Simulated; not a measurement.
Geometry relaxation, with input and output: BSiH₄O₂F (charge −1)

The run: geometry relaxation of BSiH₄O₂F, charge −1, multiplicity 2. Method and program: r2SCAN/def2-SVP, UKS.

The geometry comes from this level: PBE0-D4/def2-TZVP. Figures and captions count atoms from 1; the log counts them from 0 in places.

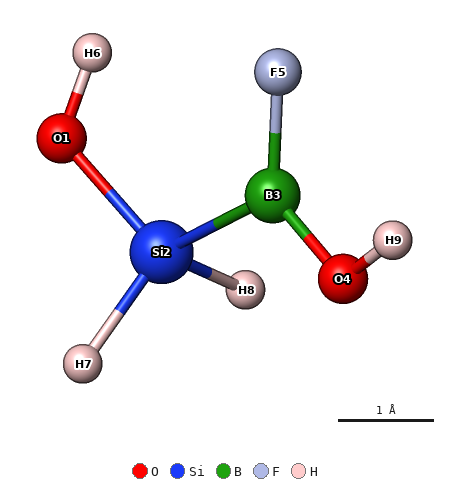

The structure as given in the input (ball-and-stick view, seen at a tilt; atoms are numbered from 1 in the order of the input). Bond lengths as drawn: B–F 1.34 Å, B–O 1.35 Å, B–Si 2.04 Å, H–O 0.96 Å, H–Si 1.48 to 1.49 Å and O–Si 1.65 Å.

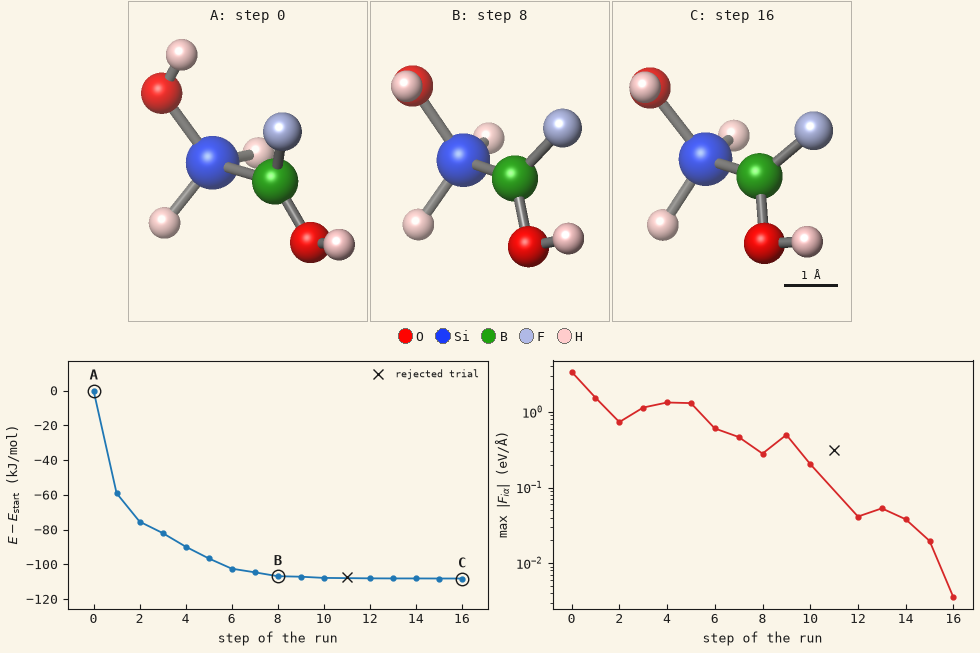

Frames of the relaxation (ball-and-stick view, seen at a tilt) above the curves, on which the letters mark them (the first geometry is step 0 here and step 1 in the log).

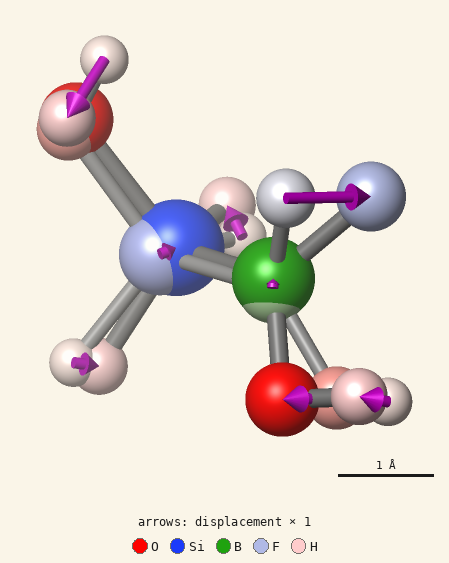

Start (faint) and end (solid) with the displacements as pink arrows, at true length (ball-and-stick view, seen at a tilt). The two geometries are laid on each other by the best rigid fit. F5 moves most after the best rigid fit: 1.04 Å. Largest moves by element: F 1.04 Å, H 0.83 Å, O 0.74 Å, Si 0.20 Å, B 0.10 Å. Distances before and after: O1–Si2 1.653 → 1.730 Å, B3–O4 1.347 → 1.422 Å, B3–F5 1.342 → 1.410 Å, Si2–B3 2.035 → 1.982 Å. Among the angles that change: B3–Si2–H8 108.7° → 127.9°, O1–Si2–H8 111.4° → 96.4°, Si2–O1–H6 117.1° → 102.2°. The energy falls by 108.2 kJ/mol in 16 geometry steps. Largest force component: 3.4 eV/Å at the start, 0.0035 eV/Å at the end. The line search rejected the trial step at point 11 (counted from 0) and went back. (Atoms are counted from 1 in the order of the input.)

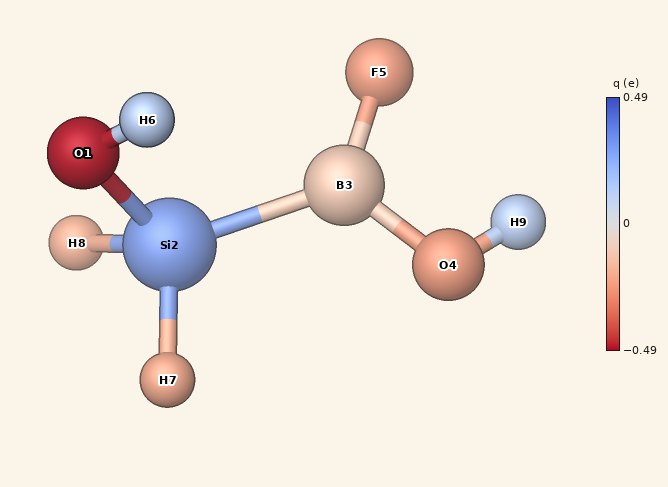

Mulliken charges, as the colour of each atom (ball-and-stick view, seen at a tilt; atoms are numbered from 1 in the order of the input). By element: O −0.47 to −0.25, Si +0.31, B −0.11, F −0.27 and H −0.22 to +0.13 e.

These pictures come from the run below.

## Input file
```yaml
crystal:
  periodic: [false, false, false]
  atoms:
    - {symbol: O, position_ang: [1.152500, 0.650100, 1.703000]}
    - {symbol: Si, position_ang: [0.837600, -0.439800, 0.500200]}
    - {symbol: B, position_ang: [-0.701500, 0.194000, -0.670900]}
    - {symbol: O, position_ang: [-0.968000, -0.381600, -1.859000]}
    - {symbol: F, position_ang: [-1.488500, 1.196900, -0.250400]}
    - {symbol: H, position_ang: [0.401000, 1.098100, 2.092900]}
    - {symbol: H, position_ang: [2.093300, -0.579800, -0.278100]}
    - {symbol: H, position_ang: [0.493300, -1.781600, 1.056300]}
    - {symbol: H, position_ang: [-1.731300, -0.002600, -2.311100]}
basis:
  gaussian:
    orbitals: def2-SVP
hamiltonian:
  xc: {name: r2SCAN}
total_charge: -1
magnetization:
  spin_polarized: true
  initial_magnetization: 1
relax: {}
```

Command:
```bash
dft run input.yaml --threads 1 --pin off --max-ram 3480MiB --events-out events.jsonl --progress --plain --runs-dir runs
```

## The program's output
```
The last accepted step is kept in runs//last_step.txt (removed where the run ends without a failure and the disk answers)
Functional definition: r2SCAN
  name "r2SCAN"
  parameter k0 = 0.174
  parameter k1 = 0.065
  parameter a1 = 4.9479
  exchange = r2scan_x(k0 = k0, k1 = k1, a1 = a1)
  correlation = r2scan_c
1016 factors; their error is unknown
mean field evaluation 1: about -15415.9700 eV, gradient 3.0e1 eV
mean field evaluation 2: about -15410.8393 eV, gradient 4.9e1 eV
mean field evaluation 4: about -15419.3187 eV, gradient 1.1e0 eV
mean field evaluation 8: about -15419.3317 eV, gradient 7.6e-2 eV
mean field evaluation 16: about -15419.2764 eV, gradient 1.9e-3 eV
mean field evaluation 32: about -15419.0010 eV, gradient 1.2e0 eV
mean field -15419.27642875 eV, -566.6479571957 hartree, gradient 1.9e-5 eV, S^2 0.754990; 4 other end points of the search recorded, 0 dependent functions left out
the calculation of the forces begins
reference -15419.27644004 eV, -566.6479576106 hartree; 25, 24 occupied and 69, 70 virtual orbitals, 1016 factors
relax step   1: F+E_penalty+E_count = -15419.27642875 eV  Δ(F+E_penalty+E_count) = +0.000e0 eV  max|allowed force component| = 3.400e0 eV/Å  Δτ_max = 0.0000 Å  (94 SCF iters, accepted)
these checks for a lower state are left out or cut short: starts, cluster_reference, orbital_swaps, neighbouring_geometries, increment
1016 factors; their error is unknown
mean field -15419.88869723 eV, -566.6704576471 hartree, gradient 1.8e-5 eV, S^2 0.754337; 0 other end points of the search recorded, 0 dependent functions left out
[... from here on the field's lines of each further geometry are left out, up to the last ...]
relax step   2: F+E_penalty+E_count = -15419.88869723 eV  Δ(F+E_penalty+E_count) = -6.123e-1 eV  max|allowed force component| = 1.544e0 eV/Å  Δτ_max = 0.1988 Å  (39 SCF iters, accepted)
relax step   3: F+E_penalty+E_count = -15420.05809692 eV  Δ(F+E_penalty+E_count) = -1.694e-1 eV  max|allowed force component| = 7.347e-1 eV/Å  Δτ_max = 0.1328 Å  (39 SCF iters, accepted)
relax step   4: F+E_penalty+E_count = -15420.12612416 eV  Δ(F+E_penalty+E_count) = -6.803e-2 eV  max|allowed force component| = 1.144e0 eV/Å  Δτ_max = 0.1946 Å  (39 SCF iters, accepted)
relax step   5: F+E_penalty+E_count = -15420.20732104 eV  Δ(F+E_penalty+E_count) = -8.120e-2 eV  max|allowed force component| = 1.333e0 eV/Å  Δτ_max = 0.1928 Å  (40 SCF iters, accepted)
relax step   6: F+E_penalty+E_count = -15420.27729815 eV  Δ(F+E_penalty+E_count) = -6.998e-2 eV  max|allowed force component| = 1.309e0 eV/Å  Δτ_max = 0.1915 Å  (39 SCF iters, accepted)
relax step   7: F+E_penalty+E_count = -15420.33861852 eV  Δ(F+E_penalty+E_count) = -6.132e-2 eV  max|allowed force component| = 6.050e-1 eV/Å  Δτ_max = 0.1226 Å  (34 SCF iters, accepted)
relax step   8: F+E_penalty+E_count = -15420.36036290 eV  Δ(F+E_penalty+E_count) = -2.174e-2 eV  max|allowed force component| = 4.662e-1 eV/Å  Δτ_max = 0.1199 Å  (35 SCF iters, accepted)
relax step   9: F+E_penalty+E_count = -15420.38358706 eV  Δ(F+E_penalty+E_count) = -2.322e-2 eV  max|allowed force component| = 2.811e-1 eV/Å  Δτ_max = 0.1200 Å  (33 SCF iters, accepted)
relax step  10: F+E_penalty+E_count = -15420.38656348 eV  Δ(F+E_penalty+E_count) = -2.976e-3 eV  max|allowed force component| = 4.980e-1 eV/Å  Δτ_max = 0.0619 Å  (35 SCF iters, accepted)
relax step  11: F+E_penalty+E_count = -15420.39368435 eV  Δ(F+E_penalty+E_count) = -7.121e-3 eV  max|allowed force component| = 2.042e-1 eV/Å  Δτ_max = 0.0486 Å  (34 SCF iters, accepted)
relax step  12: F+E_penalty+E_count = -15420.38867887 eV  Δ(F+E_penalty+E_count) = +5.005e-3 eV  max|allowed force component| = 3.149e-1 eV/Å  Δτ_max = 0.0680 Å  (34 SCF iters, rejected (line search))
relax step  13: F+E_penalty+E_count = -15420.39633916 eV  Δ(F+E_penalty+E_count) = -2.655e-3 eV  max|allowed force component| = 4.130e-2 eV/Å  Δτ_max = 0.0339 Å  (34 SCF iters, accepted)
relax step  14: F+E_penalty+E_count = -15420.39685749 eV  Δ(F+E_penalty+E_count) = -5.183e-4 eV  max|allowed force component| = 5.300e-2 eV/Å  Δτ_max = 0.0605 Å  (35 SCF iters, accepted)
relax step  15: F+E_penalty+E_count = -15420.39692645 eV  Δ(F+E_penalty+E_count) = -6.896e-5 eV  max|allowed force component| = 3.802e-2 eV/Å  Δτ_max = 0.0178 Å  (36 SCF iters, accepted)
relax step  16: F+E_penalty+E_count = -15420.39729018 eV  Δ(F+E_penalty+E_count) = -3.637e-4 eV  max|allowed force component| = 1.969e-2 eV/Å  Δτ_max = 0.0136 Å  (35 SCF iters, accepted)
the calculation of the forces begins
reference -15420.39734818 eV, -566.6891502250 hartree; 25, 24 occupied and 69, 70 virtual orbitals, 1016 factors
relax step  17: F+E_penalty+E_count = -15420.39733699 eV  Δ(F+E_penalty+E_count) = -4.680e-5 eV  max|allowed force component| = 3.527e-3 eV/Å  Δτ_max = 0.0028 Å  (29 SCF iters, accepted)
1016 factors; their error is unknown
mean field evaluation 160: about -15420.4325 eV, gradient 1.8e0 eV
mean field -15420.39733699 eV, -566.6891498135 hartree, gradient 1.9e-5 eV, S^2 0.755206; 1 other end points of the search recorded, 0 dependent functions left out
the calculation of the forces begins
reference -15420.39734818 eV, -566.6891502250 hartree; 25, 24 occupied and 69, 70 virtual orbitals, 1016 factors
Total energy: -15420.39734818 eV, -566.6891502250 hartree
Atom 0 at     1.104254     0.596508     1.793797 Å, force    -0.000565    -0.000023     0.000117 eV/Å
Atom 1 at     0.707018    -0.550561     0.561791 Å, force    -0.000095     0.001992    -0.000716 eV/Å
Atom 2 at    -0.740135     0.198939    -0.566802 Å, force     0.000272    -0.001595    -0.003527 eV/Å
Atom 3 at    -0.680704     0.251859    -1.986678 Å, force     0.001645     0.001327     0.002245 eV/Å
Atom 4 at    -2.064884     0.325036    -0.101816 Å, force    -0.001952     0.000492     0.000696 eV/Å
Atom 5 at     0.796943     1.434571     1.401765 Å, force     0.000037     0.001752     0.000654 eV/Å
Atom 6 at     1.920363    -0.825186    -0.316062 Å, force     0.002948    -0.002101    -0.000697 eV/Å
Atom 7 at     0.645564    -1.775357     1.480784 Å, force    -0.001033    -0.001037    -0.000140 eV/Å
Atom 8 at    -1.600021     0.297890    -2.283878 Å, force    -0.001257    -0.000808     0.001368 eV/Å
Dipole moment:    -0.470105     0.254561    -0.310073 e Å
```

## Trajectory as extended XYZ (Å, eV, eV/Å), 12 of the 17 frames kept, from step=1 to step=17
```
9
Properties=species:S:1:pos:R:3:forces:R:3 step=1 energy=-15419.27643
O     1.1525    0.6501    1.7030    0.9630   0.6897   1.6976
Si    0.8376   -0.4398    0.5002   -2.9406   0.6486  -2.8358
B    -0.7015    0.1940   -0.6709    3.3999  -0.6093   2.8778
O    -0.9680   -0.3816   -1.8590   -0.8205  -1.6170  -3.2747
F    -1.4885    1.1969   -0.2504   -1.9892   2.1629   0.6987
H     0.4010    1.0981    2.0929   -0.3160  -0.0205  -0.2422
H     2.0933   -0.5798   -0.2781    0.9110  -0.5662   0.0731
H     0.4933   -1.7816    1.0563    0.7891  -0.8448   0.8159
H    -1.7313   -0.0026   -2.3111    0.0032   0.1565   0.1895
9
Properties=species:S:1:pos:R:3:forces:R:3 step=2 energy=-15419.88870
O     1.1445    0.5982    1.7388    0.2435   0.7079   0.9617
Si    0.7654   -0.4090    0.4466   -0.4454  -0.6678  -0.7454
B    -0.6941    0.2651   -0.6995    1.5437  -0.0693   0.8391
O    -0.9985   -0.3697   -1.9027   -0.3505  -0.6963  -1.1863
F    -1.5699    1.2437   -0.2658   -0.8473   0.6393   0.2495
H     0.4046    1.1177    2.0744   -0.0333  -0.1139  -0.2779
H     2.1301   -0.6865   -0.1924   -0.0460   0.1168  -0.1923
H     0.6809   -1.8121    1.1144   -0.0108  -0.1089   0.2018
H    -1.7748    0.0063   -2.3309   -0.0538   0.1922   0.1498
9
Properties=species:S:1:pos:R:3:forces:R:3 step=4 energy=-15420.12612
O     1.0666    0.5702    1.7800   -1.0634   0.9383   0.1051
Si    0.7747   -0.5120    0.4662    0.4321  -0.2115   0.3923
B    -0.5385    0.3484   -0.7420   -1.1438   0.1319  -0.0669
O    -0.9470   -0.2700   -1.9808   -0.0011   0.3156   0.1372
F    -1.6558    1.0349   -0.0940    0.6235  -0.3859  -0.3846
H     0.3583    1.2743    1.7931    1.0307  -1.0903  -0.2976
H     2.1128   -0.7328   -0.2356   -0.1095   0.0098  -0.0180
H     0.7095   -1.8786    1.2535   -0.0364   0.2803  -0.1009
H    -1.7922    0.1191   -2.2576    0.2680   0.0119   0.2334
9
Properties=species:S:1:pos:R:3:forces:R:3 step=5 energy=-15420.20732
O     1.0082    0.5565    1.7977   -0.9568   1.1477  -0.1029
Si    0.7952   -0.5460    0.4899   -0.1051  -0.0080   0.0556
B    -0.5785    0.2941   -0.6908   -0.5419   0.0919  -0.2026
O    -0.9139   -0.1839   -2.0131    0.0381   0.2709   0.4233
F    -1.7051    0.9323   -0.0424    0.4617  -0.3931  -0.3337
H     0.4093    1.3450    1.6211    0.9890  -1.3334   0.0513
H     2.1301   -0.7527   -0.2158   -0.0850   0.0069  -0.0808
H     0.7178   -1.8863    1.2826    0.0535   0.2034   0.0463
H    -1.7746    0.1947   -2.2462    0.1466   0.0137   0.1435
9
Properties=species:S:1:pos:R:3:forces:R:3 step=7 energy=-15420.33862
O     0.9450    0.5500    1.8225   -0.1071   0.5839  -0.0732
Si    0.7587   -0.5626    0.5252   -0.0743  -0.0943  -0.1083
B    -0.6395    0.2480   -0.6384   -0.3159   0.0050  -0.1769
O    -0.8143   -0.0030   -2.0421   -0.0044   0.1584   0.3796
F    -1.8604    0.6656   -0.0253    0.2893  -0.1654  -0.2523
H     0.6411    1.4071    1.4383    0.1802  -0.6050   0.1942
H     2.0740   -0.7638   -0.2229   -0.0741   0.0038  -0.0655
H     0.7060   -1.8565    1.3676    0.0194   0.1293   0.0588
H    -1.7221    0.2689   -2.2420    0.0868  -0.0158   0.0438
9
Properties=species:S:1:pos:R:3:forces:R:3 step=8 energy=-15420.36036
O     0.9686    0.5417    1.8355   -0.0407   0.4662  -0.1197
Si    0.7460   -0.5699    0.5387   -0.0760  -0.0139  -0.1474
B    -0.6387    0.2357   -0.6346   -0.3548  -0.0526  -0.0722
O    -0.7704    0.0581   -2.0451    0.0802   0.0903   0.1781
F    -1.8910    0.5951   -0.0746    0.0690   0.0024   0.0032
H     0.6612    1.3896    1.4480    0.1372  -0.2913   0.1360
H     1.9955   -0.7711   -0.3132    0.0428  -0.0571   0.1084
H     0.7142   -1.8031    1.4518    0.0509  -0.1096  -0.0552
H    -1.6970    0.2776   -2.2236    0.0914  -0.0346  -0.0311
9
Properties=species:S:1:pos:R:3:forces:R:3 step=10 energy=-15420.38656
O     1.0294    0.5825    1.8043    0.0681  -0.1124   0.0744
Si    0.7134   -0.5666    0.5510    0.0204   0.0257   0.0122
B    -0.7087    0.2157   -0.5952    0.0546  -0.0097   0.4980
O    -0.7040    0.1663   -2.0003   -0.2461   0.0410  -0.4376
F    -2.0064    0.4561   -0.0907    0.0172  -0.0237  -0.0249
H     0.7437    1.4205    1.4017   -0.0401   0.0509  -0.0492
H     1.9558   -0.8051   -0.3000   -0.0201  -0.0007  -0.0196
H     0.7002   -1.8097    1.4576   -0.0195   0.0567   0.0171
H    -1.6348    0.2940   -2.2455    0.1654  -0.0279  -0.0703
9
Properties=species:S:1:pos:R:3:forces:R:3 step=11 energy=-15420.39368
O     1.0540    0.5840    1.8060    0.0451  -0.0953   0.0290
Si    0.7101   -0.5614    0.5558    0.0195   0.0250   0.0198
B    -0.7197    0.2148   -0.5856    0.0157  -0.0376   0.1338
O    -0.6963    0.1915   -2.0046   -0.2042   0.0414  -0.0521
F    -2.0293    0.4134   -0.0951    0.0476  -0.0107  -0.0412
H     0.7680    1.4233    1.4064   -0.0358   0.0664  -0.0373
H     1.9419   -0.8084   -0.3078   -0.0165  -0.0026  -0.0034
H     0.6860   -1.7972    1.4702   -0.0192   0.0337  -0.0137
H    -1.6263    0.2938   -2.2625    0.1477  -0.0204  -0.0347
9
Properties=species:S:1:pos:R:3:forces:R:3 step=13 energy=-15420.39634
O     1.0813    0.5913    1.8002   -0.0054  -0.0118  -0.0067
Si    0.7123   -0.5560    0.5602    0.0002  -0.0068  -0.0183
B    -0.7264    0.2047   -0.5749   -0.0007   0.0066  -0.0034
O    -0.6898    0.2149   -1.9973   -0.0413   0.0051   0.0398
F    -2.0409    0.3815   -0.0945    0.0106  -0.0153  -0.0080
H     0.7669    1.4237    1.4017    0.0082   0.0187   0.0096
H     1.9329   -0.8155   -0.3136   -0.0053  -0.0089   0.0043
H     0.6663   -1.7881    1.4738   -0.0001   0.0155  -0.0025
H    -1.6141    0.2970   -2.2727    0.0337  -0.0031  -0.0147
9
Properties=species:S:1:pos:R:3:forces:R:3 step=14 energy=-15420.39686
O     1.1010    0.5952    1.7982   -0.0108   0.0226  -0.0530
Si    0.7073   -0.5480    0.5612    0.0117  -0.0346   0.0410
B    -0.7387    0.2064   -0.5663   -0.0357  -0.0300  -0.0100
O    -0.6803    0.2461   -1.9871   -0.0442   0.0200   0.0071
F    -2.0655    0.3267   -0.1013    0.0402   0.0123  -0.0163
H     0.7961    1.4313    1.3987    0.0085   0.0047   0.0304
H     1.9204   -0.8266   -0.3158    0.0056   0.0151  -0.0034
H     0.6488   -1.7749    1.4781   -0.0107  -0.0059  -0.0058
H    -1.6007    0.2975   -2.2827    0.0354  -0.0043   0.0100
9
Properties=species:S:1:pos:R:3:forces:R:3 step=16 energy=-15420.39729
O     1.1039    0.5971    1.7941    0.0081  -0.0099   0.0043
Si    0.7075   -0.5507    0.5624   -0.0197   0.0092  -0.0163
B    -0.7415    0.1972   -0.5660    0.0136   0.0003   0.0027
O    -0.6799    0.2524   -1.9858   -0.0105   0.0001   0.0037
F    -2.0665    0.3237   -0.1014    0.0052  -0.0035  -0.0057
H     0.7994    1.4356    1.4010   -0.0044   0.0019  -0.0023
H     1.9203   -0.8241   -0.3176   -0.0031  -0.0032   0.0103
H     0.6438   -1.7760    1.4810    0.0068   0.0059  -0.0006
H    -1.5987    0.2984   -2.2848    0.0041  -0.0007   0.0040
9
Properties=species:S:1:pos:R:3:forces:R:3 step=17 energy=-15420.39734
O     1.1043    0.5965    1.7938   -0.0006   0.0000   0.0001
Si    0.7070   -0.5506    0.5618   -0.0001   0.0020  -0.0007
B    -0.7401    0.1989   -0.5668    0.0003  -0.0016  -0.0035
O    -0.6807    0.2519   -1.9867    0.0016   0.0013   0.0022
F    -2.0649    0.3250   -0.1018   -0.0020   0.0005   0.0007
H     0.7969    1.4346    1.4018    0.0000   0.0018   0.0007
H     1.9204   -0.8252   -0.3161    0.0029  -0.0021  -0.0007
H     0.6456   -1.7754    1.4808   -0.0010  -0.0010  -0.0001
H    -1.6000    0.2979   -2.2839   -0.0013  -0.0008   0.0014
```

## Results in brief

| quantity | value |
| --- | --- |
| outcome | converged |
| total energy | −566.689150 hartree |
| basis functions | 94 |
| largest force | 0.004 eV/Å |
| ⟨S²⟩ | 0.755 |
| SCF solution under orbital rotations | stable |
| hardware | 1 thread of Intel Xeon (Granite Rapids), 32 GiB of memory available, shared host |
| wall time | 95 s |
| peak memory | 0.23 GiB |
